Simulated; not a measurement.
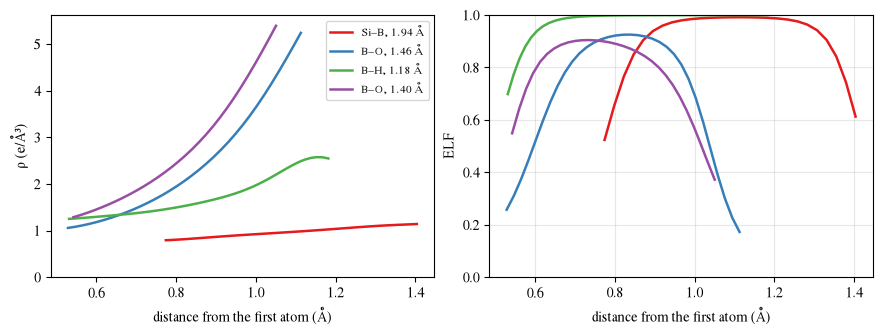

The picture shows: B2H6OSi (SMILES BOB[SiH3]). Total electron density and electron localisation function along straight lines between neighbouring atoms. The curves leave out the atomic cores.

The fields and orbitals are those of the mean-field reference, not of the correlated method.

The calculation used SCF PBE-QIDH, Gaussian basis.

```tsv
atom	x (Å)	y (Å)	z (Å)
B	-0.6300	1.4865	-1.1145
O	0.6628	1.1277	-0.7123
B	0.5721	-0.3176	-0.5321
Si	0.3640	-1.0522	1.2470
H	-0.9516	1.5783	-2.2925
H	-1.4739	1.8800	-0.3185
H	0.8647	-1.0442	-1.4169
H	0.3732	-2.5137	1.1730
H	-1.0280	-0.6155	1.7719
H	1.3299	-0.5805	2.1978
```

What kind of bonding do the profiles show?

Si–B (1.94 Å): ρ is about 0.9 e/Å³ halfway; the ELF peaks at about 1 between the atoms (a covalent bond).
B–O (1.46 Å): ρ is about 1.6 e/Å³ halfway; the ELF peaks at about 0.95 between the atoms; a shared but strongly polarised pair.
B–H (1.18 Å): ρ is about 1.3 e/Å³ halfway; the ELF climbs to about 1 towards the hydrogen, as it does in any bond to H: a covalent bond by its length.
B–O (1.40 Å): ρ at the midpoint is about 1.9 e/Å³; the ELF peaks at about 0.90 between the atoms: a shared but strongly polarised pair.

Time and hardware: the run behind this (10 atoms in its input) took 4 s of wall time on one thread of Arm Neoverse V2. The host was shared, so the time is rough. The program was a development build.
